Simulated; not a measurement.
CH6B2ClNSi: several calculations on one system

## 1. Relaxation

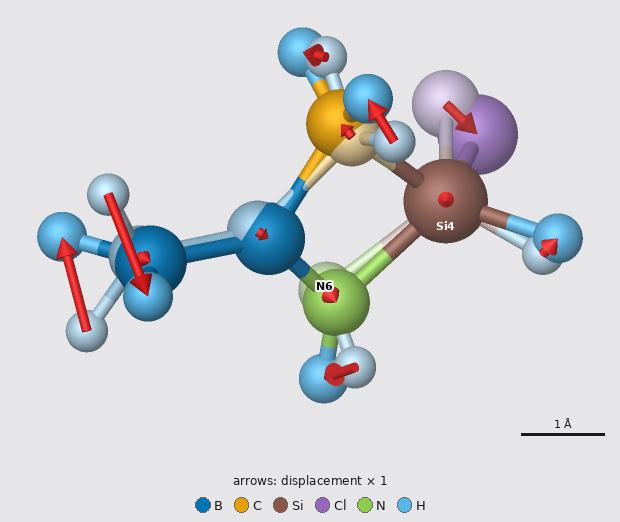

This is a relaxation of CH6B2ClNSi. The starting structure is drawn faded, the final one solid; red arrows show the displacements, at their true length. The two geometries are superimposed by the best rigid fit.

The picture is a ball-and-stick view, seen at a tilt.

The run was meant to prepare an end point of a later path (torsion) calculation, from a guessed geometry; whether the relaxed structure still is that end point isn't judged here.

Theory: RKS r2SCAN-D4/6-31G.

Input file:
```yaml
crystal:
  periodic: [false, false, false]
  atoms:
    - { symbol: B, position_ang: [-2.3076, -0.4034, 0.217] }
    - { symbol: B, position_ang: [-0.7139, -0.2117, 0.1062] }
    - { symbol: C, position_ang: [0.2729, 0.7435, -0.7509] }
    - { symbol: Si, position_ang: [1.848, 0.0315, 0.0035] }
    - { symbol: Cl, position_ang: [2.8559, -1.1749, -1.3542] }
    - { symbol: "N", position_ang: [0.5016, -0.8917, 0.7959] }
    - { symbol: H, position_ang: [-3.0243, 0.3352, -0.4491] }
    - { symbol: H, position_ang: [-2.7948, -1.1386, 0.9274] }
    - { symbol: H, position_ang: [0.2458, 0.5651, -1.7856] }
    - { symbol: H, position_ang: [0.1849, 1.8138, -0.4495] }
    - { symbol: H, position_ang: [2.5043, 0.8921, 0.9534] }
    - { symbol: H, position_ang: [0.5042, -0.6161, 1.8198] }
basis:
  gaussian: { orbitals: "6-31G" }
hamiltonian:
  xc: r2scan
  dispersion: d4
relax:
  f_tol: 0.015
  max_steps: 40
```

Launched with:
```bash
dft run input.yaml --threads 1 --pin off --max-ram 2048MiB --backend cpu --events-out ev --progress --plain --runs-dir out
```

> Which element moves most?

Hydrogen: up to 1.37 Å, against 0.54 Å for chlorine.

> What happened in the run?

Over 14 accepted moves (16 points after the start) the energy falls by 2.591 eV. The largest force component goes from 5.4 to 0.013 eV/Å. The line search rejected the trial steps at points 11, 13 of the run, counted from 0. H7 moves most after the best rigid fit: 1.37 Å. Largest moves by element: H 1.37 Å, Cl 0.54 Å, N 0.28 Å, C 0.21 Å, B 0.19 Å, Si 0.19 Å. Some distances before and after: Si4–Cl5 2.077 → 2.195 Å, B2–N6 1.554 → 1.437 Å, B1–H8 1.132 → 1.202 Å, Si4–H11 1.440 → 1.503 Å. Bond angles that change, for instance: Si4–N6–H12 106.7° → 135.5°, B2–N6–H12 108.5° → 130.2°, Cl5–Si4–H11 123.9° → 103.9°. Among other motions, torsion angles change about B1–B2 by about 90°.

Limits of the set-up: the basis has no polarisation functions, which atoms past neon need.

## 2. Relaxation

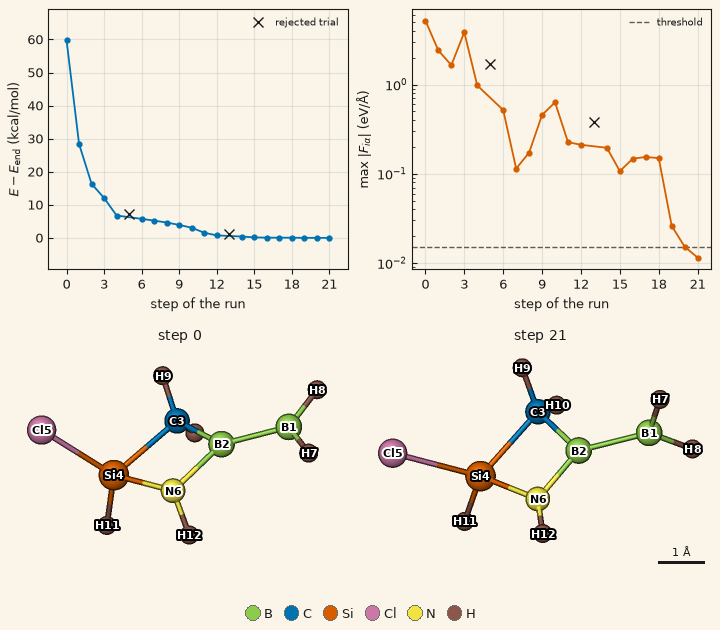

First and last geometry of a relaxation of CH6B2ClNSi, with the history of the run. Style: ball-and-stick. Shown at a tilt.

The run was meant to prepare an end point of a later path (torsion) calculation, from a guessed geometry; whether the relaxed structure still is that end point isn't judged here.

Computed with RKS r2SCAN-D4/6-31G. (no spin polarisation; force threshold 0.015 eV/Å; at most 40 steps)

Did the run converge, and what did it change?

It converged. The energy falls by 59.7 kcal/mol in 19 accepted moves (21 points after the start). The largest force component goes from 5.2 to 0.012 eV/Å. The line search rejected the trial steps at points 5, 13 of the run, counted from 0. The atom that moves furthest after the best rigid fit is H8 (1.37 Å). Largest moves by element: H 1.37 Å, Cl 0.56 Å, N 0.26 Å, C 0.22 Å, Si 0.19 Å, B 0.16 Å. Near-neighbour distances that change, for instance: Si4–Cl5 2.077 → 2.195 Å, B2–N6 1.554 → 1.438 Å, B1–H8 1.132 → 1.203 Å, Si4–H11 1.440 → 1.503 Å. Bond angles that change, for instance: Si4–N6–H12 106.7° → 135.4°, B2–N6–H12 108.5° → 130.3°, Cl5–Si4–H11 123.9° → 103.9°. Among other motions, torsion angles change about B1–B2 by about 90°. The run took 6 min on 1 thread of Intel(R) Xeon(R) Processor @ 2.50GHz (Skylake/Cascade Lake), with other jobs on the host, peak memory 0.24 GiB.

Limits of the set-up: the basis has no polarisation functions, which atoms past neon need.

## 3. Path

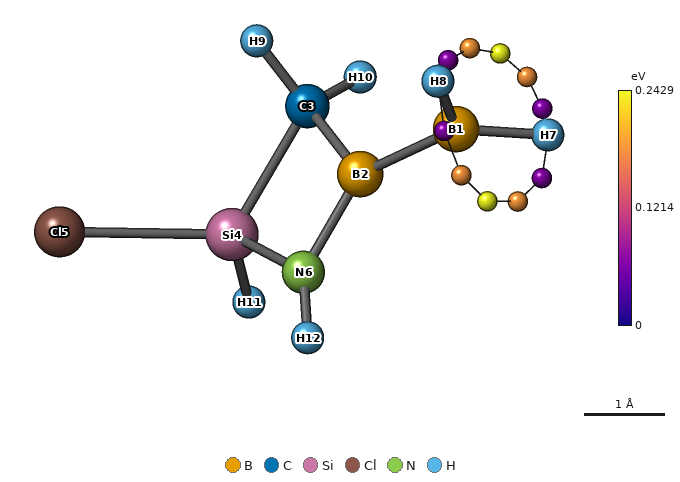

NEB run on CH6B2ClNSi. Images are numbered from 0 (start) to 6 (end). The start is drawn whole; smaller spheres mark the moving atoms (H) in the later images, joined by lines and coloured by the energy of the image relative to the start. Style: ball-and-stick. Shown from a free direction.

These are results of RKS r2SCAN-D4/6-31G, not measurements.

The input:
```yaml
crystal:
  periodic: [false, false, false]
  atoms:
    - { symbol: B, position_ang: [-2.266646, -0.24204, 0.322785] }
    - { symbol: B, position_ang: [-0.613177, -0.155648, 0.218767] }
    - { symbol: C, position_ang: [0.190558, 0.66202, -0.952611] }
    - { symbol: Si, position_ang: [1.742614, 0.178761, 0.059044] }
    - { symbol: Cl, position_ang: [3.193996, -1.163662, -0.893917] }
    - { symbol: "N", position_ang: [0.47197, -0.664894, 1.011959] }
    - { symbol: H, position_ang: [-2.92021, 0.610519, 0.863386] }
    - { symbol: H, position_ang: [-2.896613, -1.10587, -0.227344] }
    - { symbol: H, position_ang: [0.141713, 0.188175, -1.940129] }
    - { symbol: H, position_ang: [-0.023657, 1.730065, -1.064866] }
    - { symbol: H, position_ang: [2.597116, 1.162801, 0.806794] }
    - { symbol: H, position_ang: [0.459337, -1.255426, 1.830032] }
basis:
  gaussian: { orbitals: "6-31G" }
hamiltonian:
  xc: r2scan
  dispersion: d4
neb:
  order_check: false
  images: 5
  f_tol: 0.03
  max_iterations: 28
  initial_path: idpp
  final_atoms:
    - { symbol: B, position_ang: [-2.26725593, -0.23964674, 0.32467955] }
    - { symbol: B, position_ang: [-0.61401284, -0.1556133, 0.21363467] }
    - { symbol: C, position_ang: [0.19224253, 0.66169205, -0.95569331] }
    - { symbol: Si, position_ang: [1.74183763, 0.17807763, 0.05894534] }
    - { symbol: Cl, position_ang: [3.19952448, -1.15996472, -0.89052177] }
    - { symbol: "N", position_ang: [0.46967887, -0.66888792, 1.00668594] }
    - { symbol: H, position_ang: [-2.90357601, -1.10114364, -0.22236724] }
    - { symbol: H, position_ang: [-2.91427379, 0.61163788, 0.87540084] }
    - { symbol: H, position_ang: [0.14579378, 0.18654214, -1.94273857] }
    - { symbol: H, position_ang: [-0.02200404, 1.72952964, -1.0694689] }
    - { symbol: H, position_ang: [2.59135653, 1.16315992, 0.8113958] }
    - { symbol: H, position_ang: [0.45768979, -1.26058193, 1.82394765] }
```

Command:
```bash
dft run input.yaml --threads 1 --pin off --max-ram 2048MiB --backend cpu --events-out ev --progress --plain --runs-dir out
```

What moves, how far, and at what cost in energy?

Answer. The motion is a rotation about the B1–B2 bond by about 180°. No bond forms or breaks between the ends. Among the angles between lasting bonds that change up to the highest image: B1–B2–N6 134.4° → 125.5°, B1–B2–C3 124.0° → 132.8°. The two ends have the same energy, and the highest point, image 3, lies 0.243 eV above the start. The band converged in 8 iterations. The largest component of the band force went from 1.4 to 0.013 eV/Å. The climbing image converged on the top of the path. Its vibrational analysis gives one imaginary mode (240i cm⁻¹), as a transition state must have.

Limits of the set-up: the basis has no polarisation functions, which atoms past neon need.
